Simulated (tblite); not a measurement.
# C3H8ClOSi: geometry relaxation (part 1 of 2)

The run: geometry relaxation of C3H8ClOSi, multiplicity 2. Method and program: GFN2-xTB geometry optimisation, gas phase (tblite 0.8.0).

It belongs to a series of runs on one base structure; here: H removed from sp3 C.

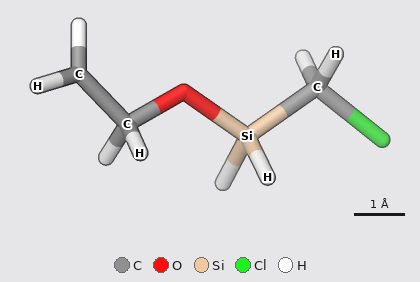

The structure as given in the input (stick view, seen at a tilt). Bond lengths as drawn: C–C 1.47 Å, C–Cl 1.77 Å, C–H 1.09 to 1.11 Å, C–O 1.42 Å, C–Si 1.83 Å, H–Si 1.49 to 1.50 Å and O–Si 1.65 Å.

**Results in brief**

```json
{"quantity": "outcome", "value": "converged"}
{"quantity": "total energy", "value": "−566.0242 eV"}
{"quantity": "hardware", "value": "1 CPU thread, shared host"}
{"quantity": "peak memory", "value": "0.18 GiB"}
```

**The input**
```
{"job": {"kind": "relax", "xc": "GFN2-xTB", "basis": "xTB"}, "charge": 0, "multiplicity": 2}
C     -2.777200     0.361400     0.172400
C     -1.532600    -0.273600     0.618800
O     -0.468900     0.235800    -0.169800
Si     1.072100    -0.294300     0.115000
C      2.335100     0.470400    -0.967200
Cl     3.945600    -0.168900    -0.587900
H     -2.872300     0.743800    -0.842500
H     -3.664700     0.324300     0.799400
H     -1.609600    -1.367400     0.505400
H     -1.368400    -0.039500     1.690500
H      1.366900    -0.027000     1.550800
H      1.057200    -1.781600    -0.036600
H      2.368700     1.559000    -0.838300
H      2.147400     0.257200    -2.032100
```

The first line tells a small driver script what to run in tblite; the rest is the geometry in Å.

Command:
```bash
OMP_NUM_THREADS=1 python <driver script> task.json out
```

**What the program printed**
```
step      E/eV     max force
  0    -565.77923    2.687
  1    -565.90006    0.734
  2    -565.92311    0.412
  3    -565.93820    0.279
  4    -565.94572    0.275
  5    -565.95285    0.182
  6    -565.95690    0.160
  7    -565.96054    0.130
  8    -565.96366    0.154
  9    -565.96742    0.168
 10    -565.97124    0.153
 11    -565.97448    0.124
 12    -565.97673    0.140
 13    -565.97844    0.132
 14    -565.98014    0.113
 15    -565.98190    0.123
 16    -565.98352    0.125
 17    -565.98496    0.116
 18    -565.98643    0.120
 19    -565.98823    0.159
 20    -565.99068    0.204
 21    -565.99422    0.223
 22    -565.99918    0.204
 23    -566.00496    0.202
 24    -566.00960    0.153
 25    -566.01195    0.123
 26    -566.01332    0.115
 27    -566.01501    0.141
 28    -566.01681    0.173
 29    -566.01822    0.132
 30    -566.01900    0.060
 31    -566.01948    0.073
 32    -566.01998    0.070
 33    -566.02055    0.070
 34    -566.02104    0.051
 35    -566.02137    0.042
 36    -566.02161    0.043
 37    -566.02188    0.047
 38    -566.02213    0.046
 39    -566.02231    0.027
 40    -566.02242    0.021
 41    -566.02251    0.021
 42    -566.02260    0.029
 43    -566.02267    0.018
 44    -566.02270    0.014
 45    -566.02273    0.014
 46    -566.02276    0.016
 47    -566.02280    0.019
 48    -566.02285    0.020
 49    -566.02289    0.017
 50    -566.02292    0.013
 51    -566.02294    0.013
 52    -566.02296    0.011
 53    -566.02299    0.012
 54    -566.02302    0.015
 55    -566.02305    0.012
 56    -566.02308    0.015
 57    -566.02311    0.016
 58    -566.02315    0.016
 59    -566.02321    0.015
 60    -566.02326    0.014
 61    -566.02328    0.014
 62    -566.02330    0.013
 63    -566.02332    0.014
 64    -566.02337    0.022
 65    -566.02346    0.028
 66    -566.02358    0.031
 67    -566.02371    0.026
 68    -566.02382    0.026
 69    -566.02391    0.023
 70    -566.02399    0.019
 71    -566.02404    0.019
 72    -566.02406    0.040
 73    -566.02410    0.014
 74    -566.02412    0.012
 75    -566.02415    0.014
 76    -566.02417    0.011
 77    -566.02419    0.010
 78    -566.02420    0.009
```

**Trajectory as extended XYZ (Å, eV, eV/Å), 16 of the 79 frames kept, from step=0 to step=78**
```
14
Properties=species:S:1:pos:R:3:forces:R:3 step=0 energy=-565.77923
C    -2.7772    0.3614    0.1724   -0.7990   0.1380  -0.2430
C    -1.5326   -0.2736    0.6188   -0.1540   0.8130  -0.2880
O    -0.4689    0.2358   -0.1698    0.8890  -0.5760   0.3670
Si    1.0721   -0.2943    0.1150   -1.7870  -1.2200   1.5930
C     2.3351    0.4704   -0.9672    0.4780   0.9680  -1.3810
Cl    3.9456   -0.1689   -0.5879   -0.1040   0.0070   0.0510
H    -2.8723    0.7438   -0.8425    0.1450  -0.1920   0.5610
H    -3.6647    0.3243    0.7994    0.4290   0.0240  -0.2630
H    -1.6096   -1.3674    0.5054    0.2610  -0.0360   0.0900
H    -1.3684   -0.0395    1.6905    0.1150  -0.2510  -0.3000
H     1.3669   -0.0270    1.5508    0.0670   0.0110  -0.3610
H     1.0572   -1.7816   -0.0366    0.1270   0.4100  -0.0590
H     2.3687    1.5590   -0.8383    0.1530  -0.2460  -0.1220
H     2.1474    0.2572   -2.0321    0.1800   0.1490   0.3540
14
Properties=species:S:1:pos:R:3:forces:R:3 step=5 energy=-565.95285
C    -2.8024    0.3616    0.1593    0.0080   0.0170  -0.0440
C    -1.5472   -0.2421    0.5995    0.0780  -0.0380   0.0240
O    -0.4423    0.2043   -0.1468    0.0700   0.0470  -0.0570
Si    1.0482   -0.3462    0.1735    0.0570   0.0190  -0.0280
C     2.3055    0.4867   -0.9841    0.0460   0.0650  -0.0840
Cl    3.9188   -0.1638   -0.5846   -0.1500  -0.0090   0.0420
H    -2.8697    0.7479   -0.8340   -0.0590   0.0820  -0.0600
H    -3.6606    0.3266    0.7975   -0.0170   0.0190  -0.0210
H    -1.5886   -1.3435    0.5140   -0.0440  -0.1200  -0.0340
H    -1.3628   -0.0549    1.6652   -0.0420   0.0840   0.1040
H     1.3854   -0.0218    1.5556    0.1200  -0.0070   0.1240
H     1.0733   -1.7885   -0.0446    0.1000  -0.1520  -0.0020
H     2.3839    1.5638   -0.8531   -0.0850  -0.0420  -0.0220
H     2.1577    0.2693   -2.0397   -0.0830   0.0360   0.0580
14
Properties=species:S:1:pos:R:3:forces:R:3 step=10 energy=-565.97124
C    -2.7971    0.3632    0.1422    0.0470   0.0100  -0.0080
C    -1.5398   -0.2429    0.5959   -0.0460  -0.0260  -0.0040
O    -0.4197    0.1947   -0.1386   -0.0360  -0.0910   0.1100
Si    1.0668   -0.3662    0.1912    0.0300   0.0400  -0.0380
C     2.2854    0.4966   -0.9917   -0.1270  -0.0390   0.0760
Cl    3.8755   -0.1702   -0.5677    0.0670  -0.0070  -0.0190
H    -2.8844    0.7741   -0.8421    0.0700   0.0110  -0.0030
H    -3.6559    0.3341    0.7830    0.0380  -0.0060  -0.0160
H    -1.5916   -1.3514    0.5100    0.0010   0.1260   0.0420
H    -1.3758   -0.0372    1.6689   -0.0320  -0.0320  -0.1180
H     1.4309   -0.0307    1.5771    0.0290  -0.0840  -0.1120
H     1.1166   -1.8186   -0.0423    0.0620   0.1130   0.0600
H     2.3597    1.5724   -0.8637   -0.0560   0.0070   0.0240
H     2.1288    0.2818   -2.0445   -0.0450  -0.0210   0.0050
14
Properties=species:S:1:pos:R:3:forces:R:3 step=16 energy=-565.98352
C    -2.7891    0.3748    0.1223    0.0230  -0.0090   0.0050
C    -1.5458   -0.2438    0.5925   -0.0050   0.0010   0.0250
O    -0.4104    0.1734   -0.1193   -0.0220   0.0240  -0.0330
Si    1.0778   -0.3735    0.1990   -0.0540  -0.0750   0.0840
C     2.2579    0.4998   -0.9896    0.0180   0.0100  -0.0200
Cl    3.8518   -0.1638   -0.5738    0.0750   0.0360  -0.0510
H    -2.8607    0.8009   -0.8572    0.0440  -0.0030   0.0380
H    -3.6452    0.3385    0.7666   -0.0150   0.0340  -0.0860
H    -1.6032   -1.3471    0.5219   -0.0430  -0.0430  -0.0070
H    -1.3985   -0.0325    1.6618   -0.0030   0.0110   0.0540
H     1.4819   -0.0650    1.5712    0.0050   0.0100   0.0470
H     1.1739   -1.8176   -0.0202   -0.0030  -0.0450  -0.0040
H     2.3191    1.5741   -0.8595   -0.0020   0.0590   0.0080
H     2.0898    0.2814   -2.0378   -0.0190  -0.0110  -0.0610
14
Properties=species:S:1:pos:R:3:forces:R:3 step=21 energy=-565.99422
C    -2.7743    0.3866    0.1062   -0.0210   0.0290  -0.0160
C    -1.5549   -0.2500    0.6057    0.0150  -0.0220   0.0130
O    -0.4107    0.1503   -0.1039    0.1160  -0.1220   0.1460
Si    1.0788   -0.3976    0.2248    0.1740   0.0380  -0.0850
C     2.2317    0.5027   -0.9905    0.0560  -0.0240   0.0140
Cl    3.8646   -0.1197   -0.6271   -0.0940   0.0660  -0.0490
H    -2.7944    0.8290   -0.8662    0.0140   0.0350  -0.0390
H    -3.6563    0.3606    0.7113   -0.0500   0.0180  -0.0230
H    -1.6374   -1.3531    0.5387    0.0150  -0.0100   0.0140
H    -1.4209   -0.0324    1.6774    0.0240  -0.0070  -0.0020
H     1.5267   -0.0957    1.5902   -0.1030   0.0220  -0.0300
H     1.2212   -1.8410    0.0032   -0.0890   0.0200   0.0000
H     2.2779    1.5820   -0.8523   -0.0390  -0.1100  -0.0530
H     2.0471    0.2778   -2.0399   -0.0170   0.0680   0.1090
14
Properties=species:S:1:pos:R:3:forces:R:3 step=26 energy=-566.01332
C    -2.7412    0.4162    0.0692    0.0820   0.0170  -0.0250
C    -1.5693   -0.2681    0.6353    0.0250  -0.0090  -0.0020
O    -0.3801    0.0711   -0.0307   -0.0190   0.0240  -0.0180
Si    1.1249   -0.4454    0.2627   -0.0410  -0.0220   0.0250
C     2.1944    0.5031   -0.9894   -0.0560   0.0170  -0.0050
Cl    3.8730   -0.0201   -0.7405    0.0420  -0.0200   0.0070
H    -2.6651    0.8926   -0.8853    0.0190   0.0240  -0.0270
H    -3.6806    0.4093    0.5868    0.1070  -0.0410   0.0120
H    -1.6997   -1.3672    0.5758    0.0190   0.0150   0.0500
H    -1.4588   -0.0338    1.7071   -0.0370  -0.0390  -0.0040
H     1.5797   -0.1426    1.6210   -0.0340   0.0540   0.0280
H     1.2821   -1.8841    0.0443   -0.0450  -0.0360  -0.0370
H     2.1854    1.5800   -0.8525   -0.0300   0.0430   0.0290
H     1.9547    0.2886   -2.0261   -0.0340  -0.0280  -0.0330
14
Properties=species:S:1:pos:R:3:forces:R:3 step=31 energy=-566.01948
C    -2.7133    0.4284    0.0533   -0.0060  -0.0210  -0.0010
C    -1.5645   -0.2731    0.6405    0.0090   0.0130  -0.0110
O    -0.3709    0.0556   -0.0142    0.0110   0.0180  -0.0200
Si    1.1329   -0.4613    0.2751   -0.0060  -0.0070   0.0120
C     2.1775    0.5046   -0.9892    0.0130  -0.0180   0.0100
Cl    3.8741    0.0040   -0.7695   -0.0690   0.0210  -0.0110
H    -2.6250    0.9145   -0.8966    0.0460  -0.0130   0.0330
H    -3.6567    0.4096    0.5597    0.0030  -0.0020   0.0000
H    -1.7078   -1.3707    0.5966    0.0140  -0.0150  -0.0410
H    -1.4756   -0.0430    1.7156    0.0210   0.0400   0.0000
H     1.5750   -0.1367    1.6340   -0.0050  -0.0030  -0.0070
H     1.2764   -1.9017    0.0432   -0.0100   0.0200   0.0040
H     2.1535    1.5825   -0.8468   -0.0140  -0.0310   0.0070
H     1.9238    0.2868   -2.0239   -0.0070  -0.0010   0.0250
14
Properties=species:S:1:pos:R:3:forces:R:3 step=36 energy=-566.02161
C    -2.6950    0.4312    0.0392   -0.0070  -0.0070   0.0000
C    -1.5619   -0.2769    0.6451    0.0080  -0.0060  -0.0010
O    -0.3625    0.0423   -0.0018   -0.0010   0.0050   0.0050
Si    1.1389   -0.4764    0.2904    0.0060   0.0150  -0.0130
C     2.1564    0.5012   -0.9852   -0.0270   0.0080  -0.0030
Cl    3.8611    0.0350   -0.8031    0.0350  -0.0200   0.0140
H    -2.5679    0.9338   -0.8961   -0.0020   0.0170  -0.0080
H    -3.6481    0.4172    0.5255   -0.0250   0.0050  -0.0070
H    -1.7160   -1.3737    0.6002    0.0370   0.0140   0.0070
H    -1.4836   -0.0353    1.7195    0.0330  -0.0140  -0.0180
H     1.5877   -0.1470    1.6447   -0.0040  -0.0060   0.0120
H     1.2882   -1.9133    0.0534   -0.0100  -0.0140   0.0100
H     2.1150    1.5773   -0.8386   -0.0180   0.0110   0.0080
H     1.8871    0.2842   -2.0154   -0.0240  -0.0090  -0.0050
14
Properties=species:S:1:pos:R:3:forces:R:3 step=42 energy=-566.02260
C    -2.6952    0.4255    0.0384   -0.0020   0.0070  -0.0080
C    -1.5553   -0.2755    0.6412   -0.0130   0.0060  -0.0030
O    -0.3600    0.0519   -0.0081   -0.0050   0.0080  -0.0060
Si    1.1371   -0.4748    0.2902   -0.0100  -0.0070   0.0100
C     2.1521    0.5006   -0.9843    0.0280   0.0020  -0.0070
Cl    3.8575    0.0295   -0.7971   -0.0130   0.0100  -0.0100
H    -2.5674    0.9378   -0.8927   -0.0070   0.0000   0.0160
H    -3.6488    0.4146    0.5257    0.0150  -0.0100  -0.0090
H    -1.6976   -1.3730    0.5974    0.0050  -0.0050   0.0010
H    -1.4699   -0.0353    1.7147    0.0000   0.0010   0.0060
H     1.5808   -0.1465    1.6467    0.0000  -0.0100   0.0060
H     1.2774   -1.9136    0.0557   -0.0040  -0.0040   0.0120
H     2.1087    1.5765   -0.8365    0.0050   0.0040  -0.0030
H     1.8800    0.2819   -2.0135    0.0020  -0.0020  -0.0030
```

Run time: the GFN2-xTB geometry optimisation behind this (14 atoms in its input) needed 0.38 s of wall time on one thread of Arm Neoverse V2. The machine was shared with other jobs.
